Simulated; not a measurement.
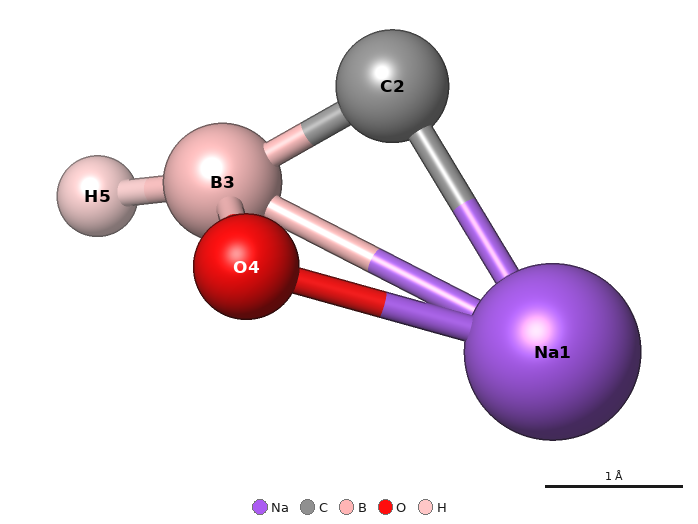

Orthographic view. Distant atoms are faded towards the background colour. Charge −1, singlet. The computed structure is the end point of a PBE-D4/def2-SVPD optimisation. No frequency run is at hand to confirm it as a minimum.

Write a Z-matrix (Å, degrees) in the order of the atom numbers, with these reference atoms: 2 to 1; 3 to 2, 1; 4 to 3, 2, 1; 5 to 3, 4, 2.

```
Na 
C    1   2.319
B    2   1.497   1    94.8
O    3   1.380   2    81.1   1    52.4
H    3   1.225   4   129.9   2  -174.8
```

Time and hardware: the run behind this (5 atoms in its input) needed 27 s on 2 threads of Intel Xeon Platinum 8488C. The host was shared, and the program was a development build.
